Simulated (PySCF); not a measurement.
**Excited-state calculation of C4H8ClF**

The run: excited-state calculation of C4H8ClF, SMILES CC(C)(Cl)CF. Method and program: TDDFT PBE0/def2-SVPD, vertical, gas phase, core orbitals frozen in the response (PySCF 2.14.0).

The geometry comes from this level: GFN2-xTB.

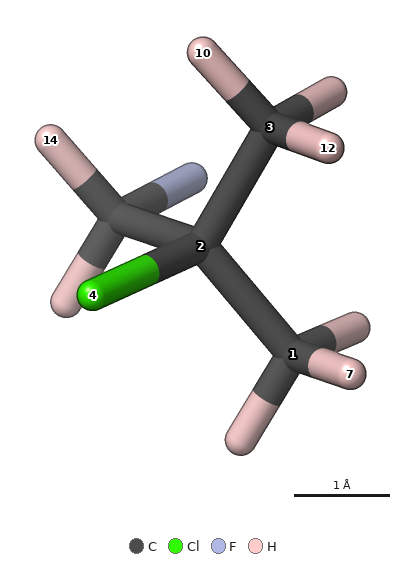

**Figure 1.** The structure as given in the input (stick view, seen at a tilt; atoms are numbered from 1 in the order of the input).

## Input file
```
{"job": {"kind": "uv", "xc": "PBE0", "basis": "def2-SVPD", "nstates": 6, "ntriplets": 2}, "charge": 0, "multiplicity": 1}
C     -1.167435    -0.863145    -0.171506
C     -0.023297    -0.013941     0.359567
C      1.333491    -0.597487    -0.001773
Cl    -0.153866     0.065508     2.157710
C     -0.144347     1.435461    -0.115782
F     -0.057773     1.489290    -1.484388
H     -1.075701    -1.886337     0.183598
H     -2.125445    -0.464713     0.154446
H     -1.138579    -0.861870    -1.259519
H      2.134655    -0.012760     0.444552
H      1.451012    -0.585241    -1.083719
H      1.411069    -1.622700     0.350844
H     -1.111499     1.864941     0.162066
H      0.667038     2.052519     0.281740
```

The first line tells a small driver script what to run in PySCF; the rest is the geometry in Å.

Hardware: 1 CPU thread, shared host.

Command:
```bash
OMP_NUM_THREADS=1 python <driver script> task.json out
```

## What the program printed
```
coarse grid: 12016 points
cycle   1  E = -716.4106262578  dE =  4.463e-01  |g| = 4.917e-01  |ddm| = 5.870e+00
cycle   2  E = -716.3820967805  dE =  2.853e-02  |g| = 6.548e-01  |ddm| = 1.565e+00
cycle   3  E = -716.4603392255  dE = -7.824e-02  |g| = 7.570e-02  |ddm| = 7.505e-01
cycle   4  E = -716.4614349277  dE = -1.096e-03  |g| = 2.340e-02  |ddm| = 1.521e-01
cycle   5  E = -716.4615562082  dE = -1.213e-04  |g| = 4.785e-03  |ddm| = 4.857e-02
cycle   6  E = -716.4615614660  dE = -5.258e-06  |g| = 1.636e-03  |ddm| = 1.613e-02
final grid: 111160 points
cycle   7  E = -716.5433801890  dE = -3.882e-05  |g| = 8.807e-03  |ddm| = 1.346e-01
cycle   8  E = -716.5433653593  dE =  1.483e-05  |g| = 1.191e-02  |ddm| = 4.138e-02
cycle   9  E = -716.5433995106  dE = -3.415e-05  |g| = 1.252e-03  |ddm| = 2.388e-02
cycle  10  E = -716.5433998573  dE = -3.467e-07  |g| = 1.909e-04  |ddm| = 2.357e-03
cycle  11  E = -716.5433998647  dE = -7.381e-09  |g| = 5.354e-05  |ddm| = 4.517e-04
cycle  12  E = -716.5433998654  dE = -6.705e-10  |g| = 1.972e-05  |ddm| = 1.541e-04
```

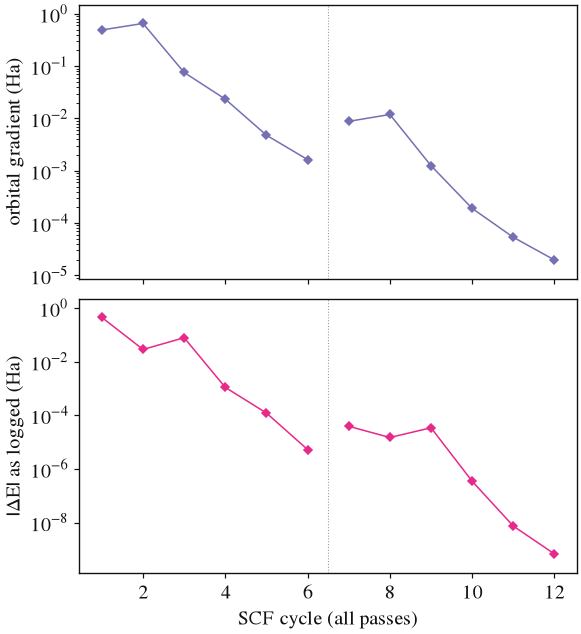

**Figure 2.** Convergence of the self-consistent field: orbital gradient and size of the energy change against the SCF cycle. The dotted line marks the change from a coarse to the final integration grid. The first 6 cycles use a coarse grid, the final grid takes over at cycle 7, and the field converges after 12 cycles in all.

```
converged SCF energy = -716.5433998654

Static polarisability (au): isotropic 64.517, principal 61.633 61.717 70.201

Singlet excitations
state   eV       nm        f      main configurations
  1   7.2966    169.9   0.00038   H->L 0.92
  2   7.3161    169.5   0.00005   H-1->L 0.93
  3   8.2055    151.1   0.06197   H->L+1 0.92
  4   8.2459    150.4   0.06258   H-1->L+1 0.92
  5   8.7459    141.8   0.01089   H-2->L 0.96
  6   8.8212    140.6   0.02564   H-3->L 0.89

Triplet excitations (Tamm-Dancoff, eV): 6.5812 6.6410
```

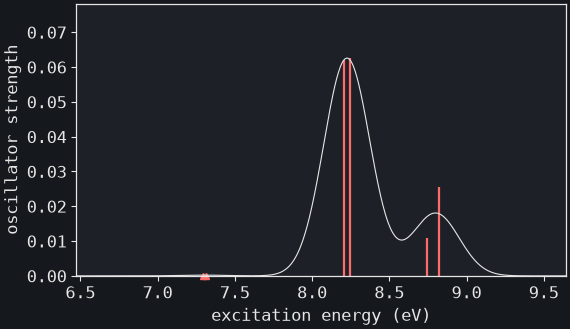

**Figure 3.** Computed excitations as sticks (degenerate states added up, dark ones marked on the axis), with a Gaussian envelope of 0.35 eV full width at half maximum, scaled to the tallest. Of the 6 states the lowest lies at 7.30 eV (f = 0.000); the strongest line is at 8.25 eV, or 150 nm (f = 0.063).

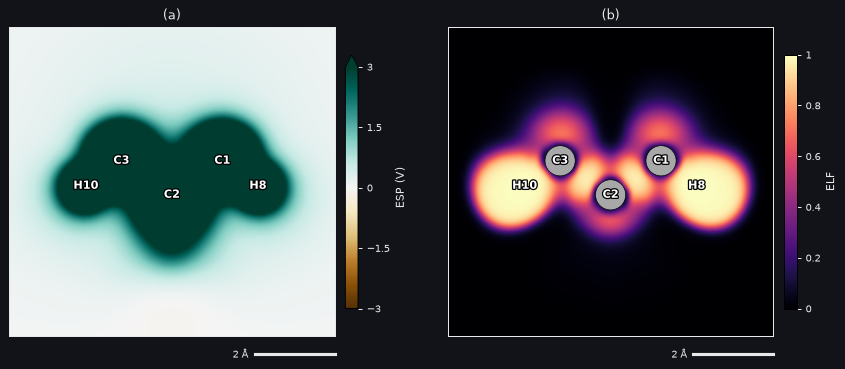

**Figure 4.** (a) electrostatic potential; (b) ELF on the plane of atoms C1, C2 and C3. Grey discs, where drawn, cover atomic cores. C–C (1.52 Å): the ELF peaks at about 0.95 between the atoms (a covalent bond). The potential has no marked negative region in this plane.

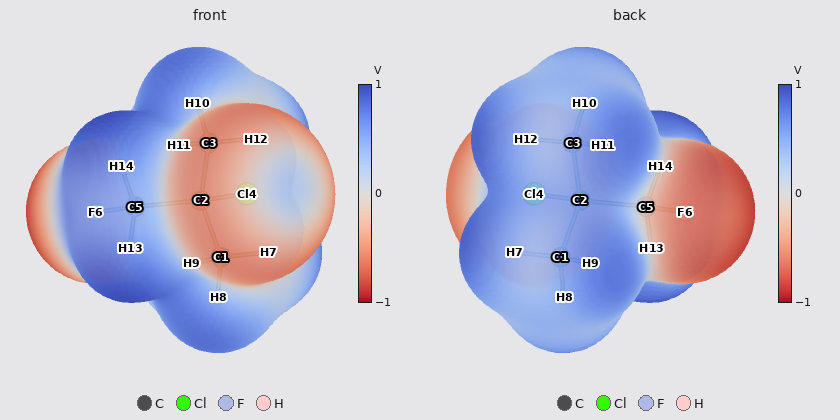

**Figure 5.** The molecular electrostatic potential painted on the density surface at 0.002 e/bohr³, seen at a tilt and from behind; red is negative and blue positive.

## Key numbers

- outcome: converged
- total energy: −716.543400 hartree
- HOMO: −8.65 eV
- LUMO: 0.29 eV
- dipole moment: 0.72 D
- mean polarisability: 64.52 a.u.
- lowest singlet excitation: 7.30 eV
- wall time: 39 s
- peak memory: 0.78 GiB

Hardware: one thread of Arm Neoverse V1. The machine was shared with other jobs.
